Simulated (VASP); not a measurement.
# From one sheet to two: 1T-ZrS2 monolayer, part 6 of 9

What are the lattice, gap and band positions of 1T-ZrS2 monolayer, and what does a second sheet change?

VASP 6.6.1, plane waves and PAW; the level of theory is named at each step.

So far, least gap on mesh and path (eV): step 4 (vacuum level and density of states, r2SCAN with rVV10) 1.51; step 7 (with spin-orbit coupling) 1.47.

### 8. A rigid stacking

This step: r2SCAN with rVV10; plane waves and PAW (Zr_sv, S) (VASP 6.6.1).

System of this step: bilayer of 1T-ZrS2 monolayer. The cell holds 6 atoms: 2 Zr and 4 S. Its edges and angles: a = 3.674 Å, b = 3.674 Å, c = 25.874 Å, α = 90.0°, β = 90.0°, γ = 120.0°. upper sheet same orientation, shifted by (0.00, 0.00). Vacuum lies along c.

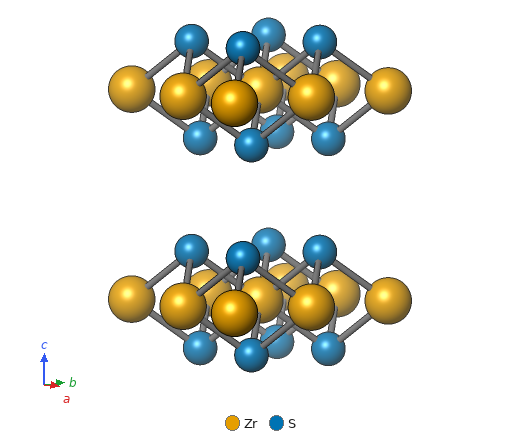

The cell of this step (zirconium orange, sulfur blue). 2×2×1 cells are drawn. Some periodic images of atoms are drawn too.

Two rigid sheets are set at a typed distance in several high-symmetry stackings, to find where to start. The upper sheet is shifted or turned in the plane and never flipped over.

INCAR

```
SYSTEM = ZrS2
PREC = Normal
ENCUT = 350
EDIFF = 1E-05
NELM = 120
ISMEAR = 0
SIGMA = 0.03
LREAL = .FALSE.
ALGO = Normal
METAGGA = R2SCAN
LUSE_VDW = .TRUE.
IVDW_NL = 2
BPARAM = 11.95
CPARAM = 0.0093
LASPH = .TRUE.
NBANDS = 30
LORBIT = 11
LWAVE = .FALSE.
LCHARG = .FALSE.
KPAR = 4
IDIPOL = 3
LDIPOL = .TRUE.
DIPOL = 0.5 0.5 0.5
```

POSCAR

```
ZrS2
1.0
    3.6739216402      0.0000000000      0.0000000000
   -1.8369608201      3.1817094719      0.0000000000
    0.0000000000      0.0000000000     25.8743105024
Zr S
2 4
Direct
    0.0000000000      0.0000000000      0.3843031000
    0.0000000000      0.0000000000      0.6156969000
    0.3333333300      0.6666666700      0.3285111700
    0.6666666700      0.3333333300      0.4400950200
    0.3333333300      0.6666666700      0.5599049800
    0.6666666700      0.3333333300      0.6714888300
```

KPOINTS

```
Automatic mesh
0
Gamma
9 9 1
0 0 0
```

Potentials, in the order of the species: Zr_sv and S (PBE family, release 64).

Run with:

```bash
$ mpirun -np 4 vasp_std
```

The log of the run:

```text
[banner, memory and clock lines left out]
running    4 mpi-ranks, on    1 nodes
 distrk:  each k-point on    1 cores,    4 groups
 distr:  one band on    1 cores,    1 groups

 POSCAR found type information on POSCAR ZrS
 POSCAR found :  2 types and       6 ions
 [... a notice as in an earlier step ...]

 [... a notice as in an earlier step ...]

 LDA part: xc-table for (None), standard interpolation
 POSCAR, INCAR and KPOINTS ok, starting setup
 FFT: planning ... GRIDC
 FFT: planning ... GRID_SOFT
 FFT: planning ... GRID
 WAVECAR not read
 entering main loop
       N       E                     dE             d eps       ncg     rms          rms(c)
Total rVV10 correction in eV:      1.1473235    49.8872351
Total rVV10 correction in eV:      1.1473235    49.8872351
Total rVV10 correction in eV:      1.1473235    49.8872351
Total rVV10 correction in eV:      1.1473235    49.8872351
DAV:   1     0.282818399230E+03    0.28282E+03   -0.18851E+04   880   0.997E+02
DAV:   2    -0.666484186601E+02   -0.34947E+03   -0.33947E+03   966   0.283E+02
DAV:   3    -0.103626790686E+03   -0.36978E+02   -0.36650E+02  1076   0.796E+01
DAV:   4    -0.107328541205E+03   -0.37018E+01   -0.36852E+01  1216   0.208E+01
DAV:   5    -0.107455800045E+03   -0.12726E+00   -0.12725E+00  1012   0.334E+00    0.249E+01
Total rVV10 correction in eV:      1.1683926    49.8894522
Total rVV10 correction in eV:      1.1683926    49.8894522
Total rVV10 correction in eV:      1.1683926    49.8894522
Total rVV10 correction in eV:      1.1683926    49.8894522
DAV:   6    -0.870387668494E+02    0.20417E+02   -0.15599E+01  1062   0.227E+01    0.123E+01
Total rVV10 correction in eV:      1.1800709    49.8888065
Total rVV10 correction in eV:      1.1800709    49.8888065
Total rVV10 correction in eV:      1.1800709    49.8888065
Total rVV10 correction in eV:      1.1800709    49.8888065
DAV:   7    -0.869888551193E+02    0.49912E-01   -0.18363E+00   882   0.707E+00    0.516E+00
Total rVV10 correction in eV:      1.1857675    49.8881877
Total rVV10 correction in eV:      1.1857675    49.8881877
Total rVV10 correction in eV:      1.1857675    49.8881877
Total rVV10 correction in eV:      1.1857675    49.8881877
DAV:   8    -0.870576478162E+02   -0.68793E-01   -0.21075E-01  1042   0.237E+00    0.104E+00
Total rVV10 correction in eV:      1.1910395    49.8878271
Total rVV10 correction in eV:      1.1910395    49.8878271
Total rVV10 correction in eV:      1.1910395    49.8878271
Total rVV10 correction in eV:      1.1910395    49.8878271
DAV:   9    -0.870643968928E+02   -0.67491E-02   -0.39240E-02   928   0.982E-01    0.845E-01
Total rVV10 correction in eV:      1.1921782    49.8878251
Total rVV10 correction in eV:      1.1921782    49.8878251
Total rVV10 correction in eV:      1.1921782    49.8878251
Total rVV10 correction in eV:      1.1921782    49.8878251
DAV:  10    -0.870658201413E+02   -0.14232E-02   -0.21461E-03  1000   0.246E-01    0.516E-01
Total rVV10 correction in eV:      1.1950172    49.8877508
Total rVV10 correction in eV:      1.1950172    49.8877508
Total rVV10 correction in eV:      1.1950172    49.8877508
Total rVV10 correction in eV:      1.1950172    49.8877508
DAV:  11    -0.870669915284E+02   -0.11714E-02   -0.26662E-03   902   0.336E-01    0.183E-01
Total rVV10 correction in eV:      1.1956881    49.8876900
Total rVV10 correction in eV:      1.1956881    49.8876900
Total rVV10 correction in eV:      1.1956881    49.8876900
Total rVV10 correction in eV:      1.1956881    49.8876900
DAV:  12    -0.870671628993E+02   -0.17137E-03   -0.38859E-04   804   0.114E-01    0.353E-02
Total rVV10 correction in eV:      1.1962995    49.8875798
Total rVV10 correction in eV:      1.1962995    49.8875798
Total rVV10 correction in eV:      1.1962995    49.8875798
Total rVV10 correction in eV:      1.1962995    49.8875798
DAV:  13    -0.870674970627E+02   -0.33416E-03   -0.13482E-04   720   0.555E-02    0.158E-02
Total rVV10 correction in eV:      1.1968524    49.8874617
Total rVV10 correction in eV:      1.1968524    49.8874617
Total rVV10 correction in eV:      1.1968524    49.8874617
Total rVV10 correction in eV:      1.1968524    49.8874617
DAV:  14    -0.870677913420E+02   -0.29428E-03   -0.68100E-05   786   0.467E-02    0.150E-02
Total rVV10 correction in eV:      1.1969987    49.8874042
Total rVV10 correction in eV:      1.1969987    49.8874042
Total rVV10 correction in eV:      1.1969987    49.8874042
Total rVV10 correction in eV:      1.1969987    49.8874042
DAV:  15    -0.870679250692E+02   -0.13373E-03   -0.12037E-05   526   0.252E-02    0.909E-03
Total rVV10 correction in eV:      1.1975266    49.8872581
Total rVV10 correction in eV:      1.1975266    49.8872581
Total rVV10 correction in eV:      1.1975266    49.8872581
Total rVV10 correction in eV:      1.1975266    49.8872581
DAV:  16    -0.870683007580E+02   -0.37569E-03   -0.89383E-05   786   0.582E-02    0.648E-03
Total rVV10 correction in eV:      1.1976078    49.8872504
Total rVV10 correction in eV:      1.1976078    49.8872504
Total rVV10 correction in eV:      1.1976078    49.8872504
Total rVV10 correction in eV:      1.1976078    49.8872504
DAV:  17    -0.870684345481E+02   -0.13379E-03   -0.21127E-05   632   0.208E-02    0.444E-03
Total rVV10 correction in eV:      1.1975987    49.8872610
Total rVV10 correction in eV:      1.1975987    49.8872610
Total rVV10 correction in eV:      1.1975987    49.8872610
Total rVV10 correction in eV:      1.1975987    49.8872610
DAV:  18    -0.870685109458E+02   -0.76398E-04   -0.11409E-05   558   0.136E-02    0.333E-03
Total rVV10 correction in eV:      1.1975654    49.8872757
Total rVV10 correction in eV:      1.1975654    49.8872757
Total rVV10 correction in eV:      1.1975654    49.8872757
Total rVV10 correction in eV:      1.1975654    49.8872757
DAV:  19    -0.870685272654E+02   -0.16320E-04   -0.22332E-06   440   0.964E-03    0.215E-03
Total rVV10 correction in eV:      1.1975478    49.8872934
Total rVV10 correction in eV:      1.1975478    49.8872934
Total rVV10 correction in eV:      1.1975478    49.8872934
Total rVV10 correction in eV:      1.1975478    49.8872934
DAV:  20    -0.870685385702E+02   -0.11305E-04   -0.11809E-06   384   0.711E-03    0.182E-03
Total rVV10 correction in eV:      1.1975357    49.8873154
Total rVV10 correction in eV:      1.1975357    49.8873154
Total rVV10 correction in eV:      1.1975357    49.8873154
Total rVV10 correction in eV:      1.1975357    49.8873154
DAV:  21    -0.870685493789E+02   -0.10809E-04   -0.13564E-06   420   0.759E-03    0.184E-03
Total rVV10 correction in eV:      1.1975318    49.8873166
Total rVV10 correction in eV:      1.1975318    49.8873166
Total rVV10 correction in eV:      1.1975318    49.8873166
Total rVV10 correction in eV:      1.1975318    49.8873166
DAV:  22    -0.870685502459E+02   -0.86697E-06   -0.45066E-07   360   0.516E-03
Total rVV10 correction in eV:      1.1975301    49.8872989
Total rVV10 correction in eV:      1.1975301    49.8872989
Total rVV10 correction in eV:      1.1975301    49.8872989
Total rVV10 correction in eV:      1.1975301    49.8872989
Total rVV10 correction in eV:      1.1975286    49.8873071
Total rVV10 correction in eV:      1.1975286    49.8873071
Total rVV10 correction in eV:      1.1975286    49.8873071
Total rVV10 correction in eV:      1.1975286    49.8873071
   1 F= -.87068550E+02 E0= -.87068550E+02  d E =-.230982E-31
```

The job ended after 3.4 min (4 MPI ranks of Intel Xeon Platinum 8259CL at 2.50GHz (Skylake/Cascade Lake), shared host; peak memory 1.5 GiB).

From OUTCAR (step 8):

```text
   k-points           NKPTS =     12   k-points in BZ     NKDIM =     12   number of bands    NBANDS=     30

   ENCUT  =  350.0 eV  25.72 Ry    5.07 a.u.   5.60  5.60 39.47*2*pi/ulx,y,z

   NELECT =      48.0000    total number of electrons

 E-fermi :  -1.5480

 k-point     1 :       0.0000    0.0000    0.0000
  band No.  band energies     occupation
    ...
     20      -2.1542      2.00000
     21      -1.8472      2.00000
     22      -1.8472      2.00000
     23      -1.7900      2.00000
     24      -1.7900      2.00000
     25       0.2073      0.00000
     26       0.2073      0.00000
     27       0.2223      0.00000
     28       0.2223      0.00000
     29       1.1701      0.00000
    ...

  Total       -0.0190657     -0.0190657     -0.3042600      0.0000000     -0.0000000      0.0000000
  in kB       -0.1009962     -0.1009962     -1.6117446      0.0000000     -0.0000000      0.0000000
  external PRESSURE =      -0.6045790 kB  Pullay stress =       0.0000000 kB

 POSITION                                       TOTAL-FORCE (eV/Angst)
 -----------------------------------------------------------------------------------
      0.00000      0.00000      9.94358         0.000000     -0.000000      0.002614
      0.00000      0.00000     15.93073         0.000000      0.000000     -0.002614
     -0.00000      2.12114      8.50000         0.000000      0.000000     -0.003404
      1.83696      1.06057     11.38716        -0.000000      0.000000      0.037523
     -0.00000      2.12114     14.48716        -0.000000     -0.000000     -0.037523
      1.83696      1.06057     17.37431        -0.000000      0.000000      0.003404
 -----------------------------------------------------------------------------------
    total drift:                               -0.000000     -0.000000      0.000000

  FREE ENERGIE OF THE ION-ELECTRON SYSTEM (eV)
  ---------------------------------------------------
  free  energy   TOTEN  =       -87.0685502459 eV

  energy  without entropy=      -87.0685502459  energy(sigma->0) =      -87.06855025

 vacuum level on the upper side and lower side of the slab         5.023         5.023

[... 2 parts as in an earlier step ...]

[... 14 further parts left out ...]
```

Numbers from this step:

| Quantity | Value |
| --- | --- |
| electronic cycles | 22 |
| electrons | 48 |
| free energy (TOTEN) | -87.0686 eV |
| Fermi energy | -1.548 eV |
| gap on the k-mesh | 1.473 eV |
| least direct gap on the k-mesh | 1.997 eV |

Energy at zero smearing: -87.06855 eV.

### 9. A rigid stacking

INCAR is that of step 8.

POSCAR

```
ZrS2
1.0
    3.6739216402      0.0000000000      0.0000000000
   -1.8369608201      3.1817094719      0.0000000000
    0.0000000000      0.0000000000     25.8743105024
Zr S
2 4
Direct
    0.0000000000      0.0000000000      0.3843031000
    0.3333333300      0.6666666700      0.6156969000
    0.3333333300      0.6666666700      0.3285111700
    0.6666666700      0.3333333300      0.4400950200
    0.6666666700      0.3333333300      0.5599049800
    0.0000000000      1.0000000000      0.6714888300
```

KPOINTS is that of step 8.

Run with:

```bash
$ mpirun -np 4 vasp_std
```

The log of the run:

```text
[... set-up lines as in an earlier step ...]
 entering main loop
       N       E                     dE             d eps       ncg     rms          rms(c)
Total rVV10 correction in eV:      1.1482637    49.8872482
Total rVV10 correction in eV:      1.1482637    49.8872482
Total rVV10 correction in eV:      1.1482637    49.8872482
Total rVV10 correction in eV:      1.1482637    49.8872482
DAV:   1     0.284908286115E+03    0.28491E+03   -0.18860E+04   840   0.998E+02
DAV:   2    -0.667755465355E+02   -0.35168E+03   -0.34371E+03   972   0.287E+02
DAV:   3    -0.103193468383E+03   -0.36418E+02   -0.36021E+02  1056   0.800E+01
DAV:   4    -0.107258868960E+03   -0.40654E+01   -0.40491E+01  1224   0.211E+01
DAV:   5    -0.107372926008E+03   -0.11406E+00   -0.11403E+00  1018   0.338E+00    0.250E+01
Total rVV10 correction in eV:      1.1699822    49.8888671
Total rVV10 correction in eV:      1.1699822    49.8888671
Total rVV10 correction in eV:      1.1699822    49.8888671
Total rVV10 correction in eV:      1.1699822    49.8888671
[...]
Total rVV10 correction in eV:      1.2014302    49.8872535
DAV:  18    -0.869401835804E+02   -0.20892E-04   -0.22292E-06   448   0.980E-03    0.872E-04
Total rVV10 correction in eV:      1.2013821    49.8872953
Total rVV10 correction in eV:      1.2013821    49.8872953
Total rVV10 correction in eV:      1.2013821    49.8872953
Total rVV10 correction in eV:      1.2013821    49.8872953
DAV:  19    -0.869402042835E+02   -0.20703E-04   -0.28539E-06   462   0.895E-03    0.964E-04
Total rVV10 correction in eV:      1.2013684    49.8873058
Total rVV10 correction in eV:      1.2013684    49.8873058
Total rVV10 correction in eV:      1.2013684    49.8873058
Total rVV10 correction in eV:      1.2013684    49.8873058
DAV:  20    -0.869402118464E+02   -0.75629E-05   -0.15868E-06   414   0.862E-03
Total rVV10 correction in eV:      1.2013670    49.8872916
Total rVV10 correction in eV:      1.2013670    49.8872916
Total rVV10 correction in eV:      1.2013670    49.8872916
Total rVV10 correction in eV:      1.2013670    49.8872916
Total rVV10 correction in eV:      1.2013668    49.8873099
Total rVV10 correction in eV:      1.2013668    49.8873099
Total rVV10 correction in eV:      1.2013668    49.8873099
Total rVV10 correction in eV:      1.2013668    49.8873099
   1 F= -.86940212E+02 E0= -.86940212E+02  d E =-.171875E-14
```

Wall time 3.5 min (4 MPI ranks); peak memory 1.5 GiB; 14 min of CPU time.

Parts of OUTCAR (step 9):

```text
  Total       -0.1168364     -0.1168364      0.8615903      0.0000000      0.0000000      0.0000000
  in kB       -0.6189130     -0.6189130      4.5640689      0.0000000      0.0000000      0.0000000
  external PRESSURE =       1.1087476 kB  Pullay stress =       0.0000000 kB

 POSITION                                       TOTAL-FORCE (eV/Angst)
 -----------------------------------------------------------------------------------
      0.00000      0.00000      9.94358        -0.000000      0.000000     -0.016419
     -0.00000      2.12114     15.93073         0.000000     -0.000000      0.016419
     -0.00000      2.12114      8.50000         0.000000      0.000000     -0.004215
      1.83696      1.06057     11.38716        -0.000000     -0.000000     -0.296177
      1.83696      1.06057     14.48716         0.000000      0.000000      0.296177
      0.00000      0.00000     17.37431        -0.000000      0.000000      0.004215
 -----------------------------------------------------------------------------------
    total drift:                                0.000022     -0.000013     -0.000010

  FREE ENERGIE OF THE ION-ELECTRON SYSTEM (eV)
  ---------------------------------------------------
  free  energy   TOTEN  =       -86.9402118464 eV

  energy  without entropy=      -86.9402118464  energy(sigma->0) =      -86.94021185

[... 2 parts as in an earlier step ...]

[... 1 further part left out ...]
[key lines of the parts left out:]
E-fermi :  -1.5283
```

Energy at zero smearing: -86.94021 eV.

### 10. A rigid stacking

INCAR is that of step 9.

POSCAR

```
ZrS2
1.0
    3.6739216402      0.0000000000      0.0000000000
   -1.8369608201      3.1817094719      0.0000000000
    0.0000000000      0.0000000000     25.8743105024
Zr S
2 4
Direct
    0.0000000000      0.0000000000      0.3843031000
    0.6666666700      0.3333333300      0.6156969000
    0.3333333300      0.6666666700      0.3285111700
    0.6666666700      0.3333333300      0.4400950200
    1.0000000000      0.0000000000      0.5599049800
    0.3333333300      0.6666666700      0.6714888300
```

KPOINTS is that of step 9.

Run with:

```bash
$ mpirun -np 4 vasp_std
```

The log of the run:

```text
[... set-up lines as in an earlier step ...]
 entering main loop
       N       E                     dE             d eps       ncg     rms          rms(c)
Total rVV10 correction in eV:      1.1476204    49.8872527
Total rVV10 correction in eV:      1.1476204    49.8872527
Total rVV10 correction in eV:      1.1476204    49.8872527
Total rVV10 correction in eV:      1.1476204    49.8872527
DAV:   1     0.286804989629E+03    0.28680E+03   -0.18825E+04   856   0.997E+02
DAV:   2    -0.658263369475E+02   -0.35263E+03   -0.34429E+03   944   0.283E+02
DAV:   3    -0.103436515979E+03   -0.37610E+02   -0.37172E+02  1066   0.814E+01
DAV:   4    -0.107309096623E+03   -0.38726E+01   -0.38576E+01  1224   0.216E+01
DAV:   5    -0.107445393966E+03   -0.13630E+00   -0.13629E+00  1024   0.342E+00    0.249E+01
Total rVV10 correction in eV:      1.1688372    49.8888521
Total rVV10 correction in eV:      1.1688372    49.8888521
Total rVV10 correction in eV:      1.1688372    49.8888521
Total rVV10 correction in eV:      1.1688372    49.8888521
[...]
Total rVV10 correction in eV:      1.1986436    49.8872710
DAV:  18    -0.870486178677E+02   -0.58536E-04   -0.69190E-06   508   0.121E-02    0.192E-03
Total rVV10 correction in eV:      1.1985911    49.8872957
Total rVV10 correction in eV:      1.1985911    49.8872957
Total rVV10 correction in eV:      1.1985911    49.8872957
Total rVV10 correction in eV:      1.1985911    49.8872957
DAV:  19    -0.870486528948E+02   -0.35027E-04   -0.42927E-06   462   0.107E-02    0.143E-03
Total rVV10 correction in eV:      1.1985740    49.8873107
Total rVV10 correction in eV:      1.1985740    49.8873107
Total rVV10 correction in eV:      1.1985740    49.8873107
Total rVV10 correction in eV:      1.1985740    49.8873107
DAV:  20    -0.870486557132E+02   -0.28183E-05   -0.10812E-06   384   0.767E-03
Total rVV10 correction in eV:      1.1985621    49.8873149
Total rVV10 correction in eV:      1.1985621    49.8873149
Total rVV10 correction in eV:      1.1985621    49.8873149
Total rVV10 correction in eV:      1.1985621    49.8873149
Total rVV10 correction in eV:      1.1985635    49.8873248
Total rVV10 correction in eV:      1.1985635    49.8873248
Total rVV10 correction in eV:      1.1985635    49.8873248
Total rVV10 correction in eV:      1.1985635    49.8873248
   1 F= -.87048656E+02 E0= -.87048656E+02  d E =-.481722E-32
```

Wall time 3.3 min (4 MPI ranks); peak memory 1.5 GiB.

OUTCAR, selected parts (step 10):

```text
  Total        0.0419807      0.0419807     -0.1380257      0.0000000     -0.0000000      0.0000000
  in kB        0.2223827      0.2223827     -0.7311579      0.0000000     -0.0000000      0.0000000
  external PRESSURE =      -0.0954641 kB  Pullay stress =       0.0000000 kB

 POSITION                                       TOTAL-FORCE (eV/Angst)
 -----------------------------------------------------------------------------------
      0.00000      0.00000      9.94358        -0.000000      0.000000     -0.005508
      1.83696      1.06057     15.93073         0.000000     -0.000000      0.005508
     -0.00000      2.12114      8.50000         0.000000     -0.000000      0.001103
      1.83696      1.06057     11.38716         0.000000     -0.000000     -0.010673
      0.00000      0.00000     14.48716        -0.000000      0.000000      0.010673
     -0.00000      2.12114     17.37431         0.000000      0.000000     -0.001103
 -----------------------------------------------------------------------------------
    total drift:                               -0.000022      0.000013      0.000010

  FREE ENERGIE OF THE ION-ELECTRON SYSTEM (eV)
  ---------------------------------------------------
  free  energy   TOTEN  =       -87.0486557132 eV

  energy  without entropy=      -87.0486557132  energy(sigma->0) =      -87.04865571

[... 2 parts as in an earlier step ...]

[... 1 further part left out ...]
[key lines of the parts left out:]
E-fermi :  -1.5380
```

Energy at zero smearing: -87.04866 eV.

[end of part 6 of 9]

[Lines on the potential files, build, host, timing and source positions are cut from VASP's logs without a mark.]

[Logs are printed without paths, hosts, clocks, repeated set-up lines and the standing remarks that a program may print on its own settings, such as how far it seeks lower states.]

[Hosts, paths, dates, database ids (printed as entryN), source tags and the programs' standing remarks are cut or masked in the printed files.]

[Runs that stopped without an error message from VASP are left out.]

[In band tables of VASP the shares of atoms and orbitals are scaled to a sum of 1 inside the atoms' spheres.]
